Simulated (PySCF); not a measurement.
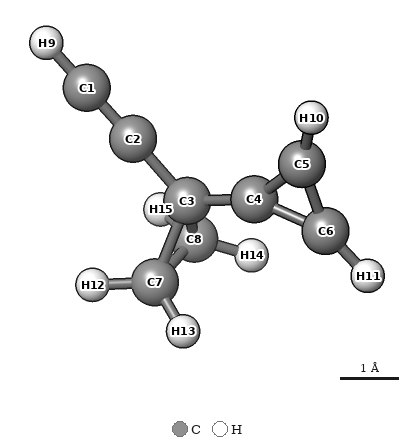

The input geometry (ball-and-stick view, seen at a tilt; atoms are numbered from 1 in the order of the input). Bond lengths as drawn: C–C 1.20 to 1.56 Å and C–H 1.05 to 1.08 Å.

**Run report: C8H7 (charge +1), geometry relaxation**

The run: geometry relaxation of C8H7, charge +1. Method and program: PBE0-D3(BJ)/def2-SVP geometry optimisation, gas phase (PySCF 2.14.0).

The program's output:
```
step   0  E = -308.02411604  max force = 0.049410
step   1  E = -308.02593993  max force = 0.013628
step   2  E = -308.02664810  max force = 0.010102
step   3  E = -308.02770880  max force = 0.005779
step   4  E = -308.02786879  max force = 0.002915
step   5  E = -308.02794378  max force = 0.001465
step   6  E = -308.02797223  max force = 0.000927
step   7  E = -308.02798148  max force = 0.000323
optimisation converged
```

Trajectory as extended XYZ (Å, eV, eV/Å), 8 frames, from step=0 to step=7:
```
15
Properties=species:S:1:pos:R:3:forces:R:3 step=0 energy=-8381.76312
C    -0.7013    1.5896    2.2603    0.0125   0.1014   0.1506
C    -0.4867    0.9098    1.2982    0.2099  -0.5818  -0.8329
C    -0.2665    0.0936    0.1390   -1.0017   0.2738   0.4085
C     1.0500   -0.1568   -0.2407    2.5408  -0.5387  -0.8274
C     2.4368   -0.0018   -0.0544   -1.8417  -0.5777  -0.7650
C     2.0001   -0.7459   -1.0956   -0.7735   1.0273   1.4736
C    -1.3079   -1.0270   -0.1726    0.0452   0.3683  -0.4067
C    -1.3197    0.1635   -1.0119    0.0470  -0.5051   0.2063
H    -0.8839    2.1871    3.1049   -0.2067   0.6438   0.9135
H     3.2388    0.4125    0.5132    0.7564   0.3790   0.5168
H     2.2163   -1.3472   -1.9497    0.2345  -0.5494  -0.7830
H    -2.0565   -1.1398    0.5980   -0.2443   0.0419   0.4031
H    -0.9161   -1.9558   -0.5600    0.2370  -0.3793  -0.2039
H    -0.9357    0.1163   -2.0201    0.2313  -0.0628  -0.4301
H    -2.0765    0.9179   -0.8525   -0.2466   0.3592   0.1766
15
Properties=species:S:1:pos:R:3:forces:R:3 step=1 energy=-8381.81276
C    -0.7043    1.7219    2.1569   -0.0390   0.1164   0.1575
C    -0.5072    1.0306    1.1855   -0.0298  -0.0865  -0.0310
C    -0.2831    0.1964    0.0365    0.1053   0.1877  -0.2830
C     1.0536   -0.2315   -0.1910   -0.1585  -0.4673   0.7008
C     2.3287   -0.3614    0.3313    0.3554   0.3653  -0.2898
C     2.0059   -1.0338   -0.7909    0.0111   0.0461  -0.4445
C    -1.3561   -0.8665   -0.3790   -0.0299  -0.0650   0.0981
C    -1.2230    0.3293   -1.1941   -0.0489   0.0881  -0.0485
H    -0.8907    2.3404    3.0223    0.0271  -0.0504  -0.0830
H     3.1073   -0.0586    1.0392   -0.2029  -0.1342   0.0775
H     2.2919   -1.6894   -1.6207   -0.0043   0.0069   0.1715
H    -2.1564   -0.9402    0.3626   -0.0146   0.0083  -0.0563
H    -0.9701   -1.8201   -0.7507   -0.0201   0.0198   0.0226
H    -0.7579    0.2657   -2.1818    0.0137  -0.0033   0.0403
H    -1.9457    1.1406   -1.0669    0.0354  -0.0319  -0.0321
15
Properties=species:S:1:pos:R:3:forces:R:3 step=2 energy=-8381.83203
C    -0.7155    1.7154    2.1643    0.0026  -0.0027  -0.0133
C    -0.5143    1.0223    1.1938    0.0029  -0.0010   0.0220
C    -0.2818    0.1904    0.0439    0.0300   0.1355  -0.1691
C     1.0559   -0.2370   -0.1819   -0.1151  -0.4745   0.5195
C     2.3412   -0.3522    0.3158    0.1894   0.2572  -0.3092
C     2.0082   -1.0280   -0.8028   -0.0630   0.2002  -0.1859
C    -1.3647   -0.8643   -0.3713    0.0250   0.0069  -0.0042
C    -1.2116    0.3253   -1.1945   -0.0171   0.0279  -0.0164
H    -0.9022    2.3356    3.0252    0.0020   0.0023   0.0019
H     3.1132   -0.0519    1.0265   -0.0771  -0.0816   0.1152
H     2.2926   -1.6840   -1.6280    0.0128  -0.0562   0.0525
H    -2.1784   -0.9200    0.3560   -0.0020   0.0027  -0.0092
H    -0.9877   -1.8248   -0.7315   -0.0096  -0.0074   0.0069
H    -0.7341    0.2540   -2.1747    0.0118  -0.0205   0.0047
H    -1.9278    1.1424   -1.0815    0.0073   0.0110  -0.0156
15
Properties=species:S:1:pos:R:3:forces:R:3 step=3 energy=-8381.86089
C    -0.7289    1.7075    2.1857    0.0393  -0.0940  -0.1404
C    -0.5296    1.0029    1.2224   -0.0347   0.0542   0.0063
C    -0.2909    0.1668    0.0753   -0.0372   0.0218   0.0231
C     1.0476   -0.2566   -0.1418   -0.0150  -0.2972   0.0608
C     2.3612   -0.3228    0.2813   -0.1140   0.0343  -0.1174
C     1.9960   -0.9958   -0.8304    0.0002   0.2163   0.1398
C    -1.3855   -0.8666   -0.3653    0.0547   0.1233  -0.0354
C    -1.1770    0.3110   -1.1960    0.0237  -0.0790   0.0007
H    -0.9085    2.3393    3.0368   -0.0228   0.0438   0.0766
H     3.1214   -0.0354    1.0045    0.1096   0.0187   0.0654
H     2.2769   -1.6469   -1.6560    0.0067  -0.0866  -0.0998
H    -2.2308   -0.8914    0.3251   -0.0003  -0.0001   0.0510
H    -1.0243   -1.8406   -0.7024    0.0097  -0.0226  -0.0070
H    -0.6612    0.2036   -2.1525    0.0061   0.0328  -0.0330
H    -1.8734    1.1484   -1.1278   -0.0261   0.0343   0.0093
15
Properties=species:S:1:pos:R:3:forces:R:3 step=4 energy=-8381.86524
C    -0.7434    1.7043    2.1829    0.0144  -0.0206  -0.0335
C    -0.5377    0.9953    1.2248    0.0254   0.0339   0.0077
C    -0.2900    0.1542    0.0843   -0.0311   0.0278   0.0530
C     1.0485   -0.2716   -0.1301   -0.0402  -0.1499  -0.0001
C     2.3696   -0.3190    0.2722   -0.0839   0.0204   0.0273
C     1.9969   -0.9914   -0.8366    0.0548   0.0733   0.0441
C    -1.3908   -0.8648   -0.3614    0.0488   0.0520  -0.0608
C    -1.1663    0.3092   -1.1933   -0.0020  -0.0349  -0.0120
H    -0.9299    2.3395    3.0320   -0.0124   0.0066   0.0207
H     3.1347   -0.0304    0.9935    0.0560   0.0159  -0.0142
H     2.2761   -1.6391   -1.6686   -0.0193  -0.0205  -0.0365
H    -2.2380   -0.8798    0.3281    0.0039   0.0020   0.0115
H    -1.0385   -1.8440   -0.6942    0.0020  -0.0082  -0.0081
H    -0.6432    0.2066   -2.1471   -0.0131  -0.0134  -0.0151
H    -1.8550    1.1542   -1.1274   -0.0034   0.0157   0.0162
15
Properties=species:S:1:pos:R:3:forces:R:3 step=5 energy=-8381.86728
C    -0.7441    1.7036    2.1837   -0.0023   0.0095   0.0138
C    -0.5389    0.9913    1.2283    0.0081  -0.0066  -0.0024
C    -0.2931    0.1446    0.0917    0.0154   0.0198   0.0230
C     1.0448   -0.2841   -0.1197   -0.0255  -0.0440  -0.0369
C     2.3696   -0.3141    0.2724   -0.0355   0.0041   0.0753
C     1.9970   -0.9900   -0.8338    0.0574  -0.0032  -0.0119
C    -1.3939   -0.8656   -0.3664   -0.0142   0.0151   0.0170
C    -1.1613    0.3091   -1.1924    0.0071  -0.0072  -0.0396
H    -0.9331    2.3401    3.0325   -0.0010  -0.0078  -0.0072
H     3.1405   -0.0172    0.9861    0.0116   0.0107  -0.0418
H     2.2754   -1.6336   -1.6713   -0.0225   0.0127   0.0058
H    -2.2436   -0.8788    0.3205   -0.0014  -0.0091  -0.0072
H    -1.0453   -1.8458   -0.7014    0.0016   0.0053  -0.0004
H    -0.6367    0.2044   -2.1456   -0.0049   0.0035  -0.0002
H    -1.8444    1.1593   -1.1256    0.0060  -0.0029   0.0126
15
Properties=species:S:1:pos:R:3:forces:R:3 step=6 energy=-8381.86806
C    -0.7441    1.6991    2.1852   -0.0087   0.0144   0.0245
C    -0.5387    0.9873    1.2295    0.0019  -0.0093  -0.0066
C    -0.2943    0.1398    0.0934    0.0229   0.0015   0.0052
C     1.0428   -0.2916   -0.1163   -0.0126   0.0021  -0.0220
C     2.3682   -0.3100    0.2745   -0.0005  -0.0035   0.0477
C     1.9996   -0.9925   -0.8290    0.0321  -0.0176  -0.0279
C    -1.3979   -0.8640   -0.3690   -0.0109  -0.0143   0.0198
C    -1.1583    0.3094   -1.1943   -0.0096   0.0226  -0.0147
H    -0.9351    2.3339    3.0349    0.0039  -0.0084  -0.0122
H     3.1436   -0.0015    0.9787   -0.0089   0.0051  -0.0274
H     2.2777   -1.6340   -1.6683   -0.0111   0.0132   0.0170
H    -2.2483   -0.8766    0.3171   -0.0069   0.0006  -0.0184
H    -1.0522   -1.8450   -0.7048    0.0034   0.0039   0.0026
H    -0.6332    0.2060   -2.1474   -0.0014  -0.0066   0.0073
H    -1.8369    1.1631   -1.1250    0.0066  -0.0036   0.0051
15
Properties=species:S:1:pos:R:3:forces:R:3 step=7 energy=-8381.86831
C    -0.7444    1.6950    2.1865   -0.0061   0.0047   0.0115
C    -0.5385    0.9838    1.2304    0.0029  -0.0064   0.0021
C    -0.2944    0.1363    0.0943    0.0034  -0.0087   0.0005
C     1.0424   -0.2960   -0.1153   -0.0026   0.0166  -0.0082
C     2.3676   -0.3071    0.2762    0.0092  -0.0073   0.0101
C     2.0029   -0.9943   -0.8258    0.0024  -0.0060  -0.0150
C    -1.4004   -0.8635   -0.3713   -0.0131  -0.0002   0.0155
C    -1.1571    0.3107   -1.1943    0.0021   0.0083  -0.0148
H    -0.9360    2.3289    3.0365    0.0029  -0.0027  -0.0055
H     3.1446    0.0101    0.9741   -0.0080   0.0033  -0.0044
H     2.2818   -1.6348   -1.6651    0.0002   0.0026   0.0095
H    -2.2541   -0.8739    0.3106   -0.0002  -0.0051  -0.0042
H    -1.0564   -1.8449   -0.7077    0.0007   0.0039   0.0002
H    -0.6322    0.2067   -2.1473    0.0026   0.0004   0.0031
H    -1.8327    1.1665   -1.1226    0.0036  -0.0033  -0.0004
```

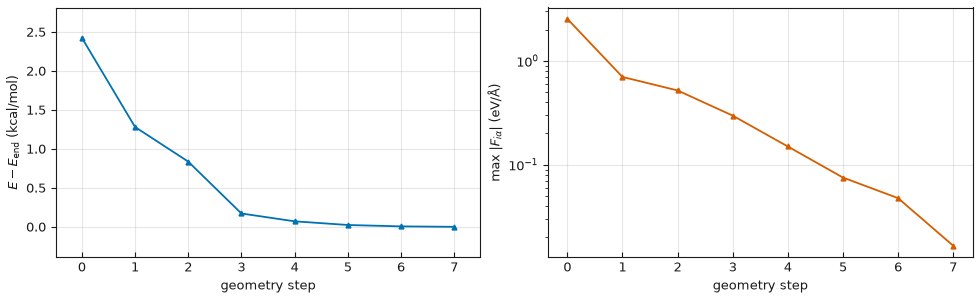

Progress of the relaxation, step by step (steps are counted from 0).

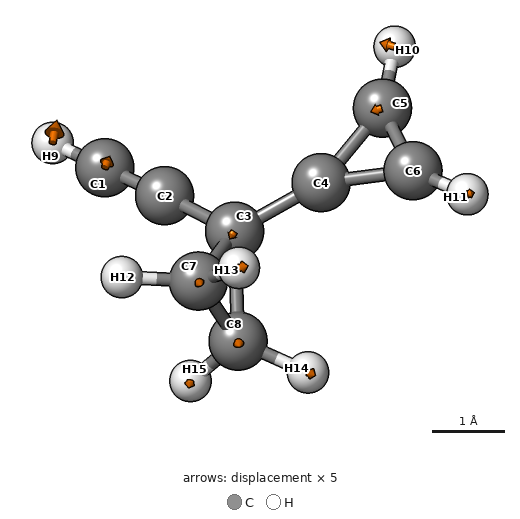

The starting structure with the displacements as orange arrows, magnified 5 times (ball-and-stick view, seen at a tilt). The two geometries are laid on each other by the best rigid fit. H9 moves most after the best rigid fit: 0.082 Å. Largest moves by element: H 0.082 Å, C 0.045 Å. Among the contacts that change: C3–C4 1.393 → 1.421 Å, C1–H9 1.051 → 1.077 Å, C4–C5 1.408 → 1.382 Å, C5–H10 1.066 → 1.092 Å. After 7 geometry steps the energy has fallen by 2.43 kcal/mol. Largest force component: 2.5 eV/Å at the start, 0.017 eV/Å at the end. (Atoms are counted from 1 in the order of the input.)

This output came from the following input.

Input file:
```
{"job": {"xc": "PBE0", "basis": "def2-SVP", "d3": "d3bj", "grid": 1, "kind": "geom"}, "charge": 1, "multiplicity": 1}
C     -0.701338     1.589597     2.260261
C     -0.486691     0.909827     1.298211
C     -0.266533     0.093621     0.139003
C      1.050039    -0.156754    -0.240700
C      2.436799    -0.001823    -0.054439
C      2.000062    -0.745863    -1.095560
C     -1.307859    -1.027024    -0.172576
C     -1.319726     0.163494    -1.011895
H     -0.883883     2.187128     3.104884
H      3.238772     0.412468     0.513177
H      2.216312    -1.347230    -1.949692
H     -2.056530    -1.139783     0.598054
H     -0.916067    -1.955822    -0.559972
H     -0.935693     0.116247    -2.020090
H     -2.076491     0.917896    -0.852492
```

The first line tells a small driver script what to run in PySCF; the rest is the geometry in Å.

Command:
```bash
OMP_NUM_THREADS=1 python <driver script> task.json out
```

Summary:

| quantity | value |
| --- | --- |
| outcome | converged |
| total energy | −308.027981 hartree |
| point group | Cs |
| hardware | 1 CPU thread, shared host |
| wall time | 69 s |
| peak memory | 0.6 GiB |

Hardware used: one thread of Arm Neoverse V1. The machine was shared with other jobs.
